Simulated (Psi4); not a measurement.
**Run report: C$_{3}$HFN$_{2}$O, interaction calculation (part 1 of 2)**

System: C$_{3}$HFN$_{2}$O.
Method: SSAPT0/aug-cc-pVDZ, RHF (Psi4 1.11).

The geometry comes from this level: GFN2-xTB.

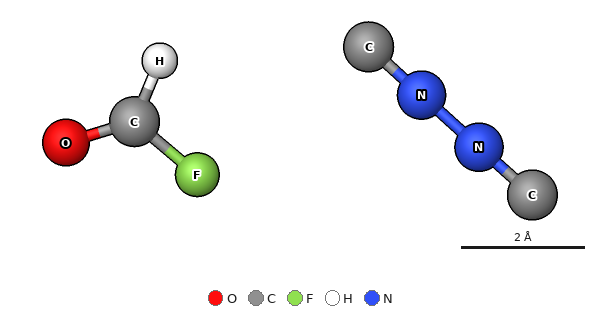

The structure as given in the input (ball-and-stick view, seen at a tilt).

### Key numbers

| quantity | value |
| --- | --- |
| outcome | converged |
| SCF energy | −397.286445 hartree |
| basis functions | 170 |
| hardware | 1 thread of AMD EPYC (Zen 3), 176 GiB of memory available, shared host |
| wall time | 16 s |
| peak memory | 0.41 GiB |

### The input (job.py)
```python
import psi4

psi4.set_memory(1600000000)
psi4.set_num_threads(1)
psi4.set_output_file('c3hfn2o.out', False)

geom = psi4.geometry("""
0 1
O     -3.272040     0.375850     0.337730
C     -2.168900     0.251420    -0.035100
F     -1.293460    -0.560550     0.589400
H     -1.657720     0.724100    -0.883230
--
0 1
C      4.327330    -1.189450     0.977770
N      3.535810    -0.609950     0.343940
N      2.684950     0.020960    -0.347470
C      1.902500     0.605180    -0.987280
symmetry c1
no_reorient
no_com
""")

psi4.set_options({
    'basis': 'aug-cc-pVDZ',
    'scf_type': 'df',
    'freeze_core': 'true',
})

result, w = psi4.energy('ssapt0', molecule=geom, return_wfn=True)
print('E =', round(result, 9))
```

Launched with:
```bash
python job.py
```

### Output
```
Psi4 1.11 release

   => Loading Basis Set <=

    Name: AUG-CC-PVDZ
    Role: ORBITAL
    Keyword: BASIS

   => Loading Basis Set <=

    Name: AUG-CC-PVDZ
    Role: ORBITAL
    Keyword: BASIS

  //>>>>>>>>>>>>>>>>>>>>>>>>>>>>>>>>>>>//
  //              Dimer HF             //
  //<<<<<<<<<<<<<<<<<<<<<<<<<<<<<<<<<<<//

   => Loading Basis Set <=

    Name: AUG-CC-PVDZ
    Role: ORBITAL
    Keyword: BASIS

         ---------------------------------------------------------
                                   SCF
                              RHF Reference
                        1 Threads,   1525 MiB Core
         ---------------------------------------------------------

  ==> Geometry <==

    Molecular point group: c1
    Full point group: C1

    Geometry (in Angstrom), charge = 0, multiplicity = 1:

       Center              X                  Y                   Z               Mass
    ------------   -----------------  -----------------  -----------------  -----------------
         O           -3.272040000000     0.375850000000     0.337730000000    15.994914619570
         C           -2.168900000000     0.251420000000    -0.035100000000    12.000000000000
         F           -1.293460000000    -0.560550000000     0.589400000000    18.998403162730
         H           -1.657720000000     0.724100000000    -0.883230000000     1.007825032230
         C            4.327330000000    -1.189450000000     0.977770000000    12.000000000000
         N            3.535810000000    -0.609950000000     0.343940000000    14.003074004430
         N            2.684950000000     0.020960000000    -0.347470000000    14.003074004430
         C            1.902500000000     0.605180000000    -0.987280000000    12.000000000000

  Running in c1 symmetry.

  Rotational constants: A =      0.27547  B =      0.02060  C =      0.01923 [cm^-1]
  Rotational constants: A =   8258.34863  B =    617.43040  C =    576.39779 [MHz]
  Nuclear repulsion =  213.219368568014005

  Charge       = 0
  Multiplicity = 1
  Electrons    = 50
  Nalpha       = 25
  Nbeta        = 25

  ==> Algorithm <==

  SCF Algorithm Type is DF.
  DIIS enabled.
  MOM disabled.
  Fractional occupation disabled.
  Guess Type is SAD.
  Energy threshold   = 1.00e-08
  Density threshold  = 1.00e-08
  Integral threshold = 1.00e-12

  ==> Primary Basis <==

  Basis Set: AUG-CC-PVDZ
    Blend: AUG-CC-PVDZ
    Number of shells: 68
    Number of basis functions: 170
    Number of Cartesian functions: 184
    Spherical Harmonics?: true
    Max angular momentum: 2

   => Loading Basis Set <=

    Name: (AUG-CC-PVDZ AUX)
    Role: JKFIT
    Keyword: DF_BASIS_SCF

  ==> Integral Setup <==

  DFHelper Memory: AOs need 0.132 GiB; user supplied 1.118 GiB.
  SCF_SUBTYPE=INCORE selected. In-core MEM_DF algorithm will be used.
  Using in-core AOs.

  ==> MemDFJK: Density-Fitted J/K Matrices <==

    J tasked:                   Yes
    K tasked:                   Yes
    wK tasked:                   No
    Memory [MiB]:              1144
    Algorithm:                 Core
    Schwarz Cutoff:           1E-12
    Mask sparsity (%):       8.9273
    Fitting Condition:        1E-10

   => Auxiliary Basis Set <=

  Basis Set: (AUG-CC-PVDZ AUX)
    Blend: AUG-CC-PVDZ-JKFIT
    Number of shells: 208
    Number of basis functions: 634
    Number of Cartesian functions: 742
    Spherical Harmonics?: true
    Max angular momentum: 3

  Minimum eigenvalue in the overlap matrix is 5.4129546904E-06.
  Reciprocal condition number of the overlap matrix is 7.6353216259E-07.
    Using symmetric orthogonalization.

  ==> Pre-Iterations <==

  SCF Guess: Superposition of Atomic Densities via on-the-fly atomic UHF (no occupation information).

   -------------------------
    Irrep   Nso     Nmo
   -------------------------
     A        170     170
   -------------------------
    Total     170     170
   -------------------------

  ==> Iterations <==

                           Total Energy        Delta E     RMS |[F,P]|

   @DF-RHF iter SAD:  -395.51776289860061   -3.95518e+02   0.00000e+00
   @DF-RHF iter   1:  -397.17315010489767   -1.65539e+00   3.02865e-03 DIIS/ADIIS
   @DF-RHF iter   2:  -397.23628028065974   -6.31302e-02   2.18553e-03 DIIS/ADIIS
   @DF-RHF iter   3:  -397.28476269048372   -4.84824e-02   2.67730e-04 DIIS/ADIIS
   @DF-RHF iter   4:  -397.28616511305262   -1.40242e-03   1.15462e-04 DIIS/ADIIS
   @DF-RHF iter   5:  -397.28638409432278   -2.18981e-04   3.78012e-05 DIIS
   @DF-RHF iter   6:  -397.28643378767316   -4.96934e-05   1.63608e-05 DIIS
   @DF-RHF iter   7:  -397.28644295654527   -9.16887e-06   8.95037e-06 DIIS
   @DF-RHF iter   8:  -397.28644490715317   -1.95061e-06   2.41653e-06 DIIS
   @DF-RHF iter   9:  -397.28644514475371   -2.37601e-07   5.71694e-07 DIIS
   @DF-RHF iter  10:  -397.28644515466982   -9.91611e-09   1.37019e-07 DIIS
   @DF-RHF iter  11:  -397.28644515519551   -5.25688e-10   4.79721e-08 DIIS
   @DF-RHF iter  12:  -397.28644515525042   -5.49107e-11   1.33905e-08 DIIS
   @DF-RHF iter  13:  -397.28644515525656   -6.13909e-12   4.87252e-09 DIIS
  Energy and wave function converged.

  ==> Post-Iterations <==

    Orbital Energies [Eh]
    ---------------------

    Doubly Occupied:

       1A    -26.354632     2A    -20.613955     3A    -15.714692
       4A    -15.711093     5A    -11.447489     6A    -11.359241
       7A    -11.357228     8A     -1.673269     9A     -1.459915
      10A     -1.457611    11A     -1.273959    12A     -1.057750
      13A     -0.913874    14A     -0.794363    15A     -0.732435
      16A     -0.729232    17A     -0.697798    18A     -0.697724
      19A     -0.641418    20A     -0.561926    21A     -0.543795
      22A     -0.527863    23A     -0.513786    24A     -0.491205
      25A     -0.491069

    Virtual:

      26A      0.039707    27A      0.050410    28A      0.054198
      29A      0.062783    30A      0.079579    31A      0.086205
      32A      0.093693    33A      0.103349    34A      0.106494
      35A      0.115555    36A      0.122745    37A      0.127699
      38A      0.136925    39A      0.144271    40A      0.159581
      41A      0.172231    42A      0.211525    43A      0.219843
      44A      0.236737    45A      0.241097    46A      0.246423
      47A      0.250633    48A      0.257018    49A      0.271576
      50A      0.279610    51A      0.295704    52A      0.303527
      53A      0.306970    54A      0.329298    55A      0.332183
      56A      0.333862    57A      0.347441    58A      0.371615
      59A      0.381015    60A      0.386473    61A      0.397551
      62A      0.407509    63A      0.415553    64A      0.435758
      65A      0.461794    66A      0.465918    67A      0.476474
      68A      0.520807    69A      0.525504    70A      0.546536
      71A      0.565682    72A      0.590068    73A      0.606427
      74A      0.613385    75A      0.622230    76A      0.630911
      77A      0.638915    78A      0.665814    79A      0.694255
      80A      0.703156    81A      0.721376    82A      0.722189
      83A      0.728035    84A      0.743246    85A      0.793174
      86A      0.796948    87A      0.803725    88A      0.831670
      89A      0.862731    90A      0.885223    91A      0.898147
      92A      0.922412    93A      0.954507    94A      0.974065
      95A      0.977323    96A      1.011090    97A      1.085555
      98A      1.088211    99A      1.096997   100A      1.124163
     101A      1.185633   102A      1.210265   103A      1.228231
     104A      1.265394   105A      1.307752   106A      1.397820
     107A      1.407835   108A      1.425004   109A      1.428227
     110A      1.447513   111A      1.473068   112A      1.518909
     113A      1.525603   114A      1.548618   115A      1.558251
     116A      1.595869   117A      1.621424   118A      1.642391
     119A      1.658048   120A      1.671827   121A      1.676614
     122A      1.691798   123A      1.710065   124A      1.732694
     125A      1.793609   126A      1.804835   127A      1.824335
     128A      1.905093   129A      1.929855   130A      2.006789
     131A      2.013910   132A      2.029911   133A      2.052381
     134A      2.077026   135A      2.108614   136A      2.148580
     137A      2.153793   138A      2.199833   139A      2.229549
     140A      2.291673   141A      2.326469   142A      2.341705
     143A      2.368896   144A      2.384597   145A      2.395540
     146A      2.426734   147A      2.438935   148A      2.523336
     149A      2.635375   150A      2.643537   151A      2.721664
     152A      2.892623   153A      2.958056   154A      3.252192
     155A      3.341430   156A      3.348014   157A      3.485349
     158A      3.508338   159A      3.658082   160A      3.688226
     161A      3.722904   162A      3.763930   163A      3.938167
     164A      4.121032   165A      4.910425   166A      4.931843
     167A      4.973742   168A      5.031952   169A      5.096890
     170A      5.498897

    Final Occupation by Irrep:
              A
    DOCC [    25 ]
    NA   [    25 ]
    NB   [    25 ]

  @DF-RHF Final Energy:  -397.28644515525656

   => Energetics <=

    Nuclear Repulsion Energy =            213.2193685680140049
    One-Electron Energy =                -965.3769869445500262
    Two-Electron Energy =                 354.8711732212794345
    Total Energy =                       -397.2864451552565583

Computation Completed

Properties will be evaluated at   0.000000,   0.000000,   0.000000 [a0]

Properties computed using the SCF density matrix

 Multipole Moments:

 ------------------------------------------------------------------------------------
     Multipole            Electronic (a.u.)      Nuclear  (a.u.)        Total (a.u.)
 ------------------------------------------------------------------------------------

 L = 1.  Multiply by 2.5417464519 to convert [e a0] to [Debye]
 Dipole X            :        -53.0817280           53.7357230            0.6539950
 Dipole Y            :         14.3430480          -14.0483752            0.2946729
 Dipole Z            :        -13.5851352           12.9084168           -0.6767184
 Magnitude           :                                                    0.9861487

 ------------------------------------------------------------------------------------

	total time  =          3 seconds =       0.05 minutes

  //>>>>>>>>>>>>>>>>>>>>>>>>>>>>>>>>>>>//
  //            Monomer A HF           //
  //<<<<<<<<<<<<<<<<<<<<<<<<<<<<<<<<<<<//

  ==> Geometry <==

    Molecular point group: c1
    Full point group: C1

    Geometry (in Angstrom), charge = 0, multiplicity = 1:

       Center              X                  Y                   Z               Mass
    ------------   -----------------  -----------------  -----------------  -----------------
         O           -3.272040000000     0.375850000000     0.337730000000    15.994914619570
         C           -2.168900000000     0.251420000000    -0.035100000000    12.000000000000
         F           -1.293460000000    -0.560550000000     0.589400000000    18.998403162730
         H           -1.657720000000     0.724100000000    -0.883230000000     1.007825032230
      Gh(C)           4.327330000000    -1.189450000000     0.977770000000    12.000000000000
      Gh(N)           3.535810000000    -0.609950000000     0.343940000000    14.003074004430
      Gh(N)           2.684950000000     0.020960000000    -0.347470000000    14.003074004430
      Gh(C)           1.902500000000     0.605180000000    -0.987280000000    12.000000000000

  Running in c1 symmetry.

  Rotational constants: A =      0.27547  B =      0.02060  C =      0.01923 [cm^-1]
  Rotational constants: A =   8258.34863  B =    617.43040  C =    576.39779 [MHz]
  Nuclear repulsion =   67.539207480031351

  Charge       = 0
  Multiplicity = 1
  Electrons    = 24
  Nalpha       = 12
  Nbeta        = 12

  ==> Iterations <==

                           Total Energy        Delta E     RMS |[F,P]|

   @DF-RHF iter SAD:  -212.01727379520315   -2.12017e+02   0.00000e+00
   @DF-RHF iter   1:  -212.69072888505963   -6.73455e-01   2.75950e-03 DIIS/ADIIS
   @DF-RHF iter   2:  -212.73203808482734   -4.13092e-02   2.12120e-03 DIIS/ADIIS
   @DF-RHF iter   3:  -212.77717202586805   -4.51339e-02   1.90597e-04 DIIS/ADIIS
   @DF-RHF iter   4:  -212.77796536331081   -7.93337e-04   1.04668e-04 DIIS/ADIIS
   @DF-RHF iter   5:  -212.77814435714640   -1.78994e-04   2.93531e-05 DIIS
   @DF-RHF iter   6:  -212.77818897195033   -4.46148e-05   9.48249e-06 DIIS
   @DF-RHF iter   7:  -212.77819314329173   -4.17134e-06   2.66023e-06 DIIS
   @DF-RHF iter   8:  -212.77819339533113   -2.52039e-07   6.67008e-07 DIIS
   @DF-RHF iter   9:  -212.77819341009513   -1.47640e-08   1.66132e-07 DIIS
   @DF-RHF iter  10:  -212.77819341106104   -9.65912e-10   4.13646e-08 DIIS
   @DF-RHF iter  11:  -212.77819341111362   -5.25802e-11   6.51158e-09 DIIS
  Energy and wave function converged.

  ==> Post-Iterations <==

    Final Occupation by Irrep:
              A
    DOCC [    12 ]
    NA   [    12 ]
    NB   [    12 ]

  @DF-RHF Final Energy:  -212.77819341111362

   => Energetics <=

    Nuclear Repulsion Energy =             67.5392074800313509
    One-Electron Energy =                -427.7397491692439644
    Two-Electron Energy =                 147.4223482780990082
    Total Energy =                       -212.7781934111136195

Computation Completed

Properties will be evaluated at   0.000000,   0.000000,   0.000000 [a0]

Properties computed using the SCF density matrix

 Multipole Moments:
```
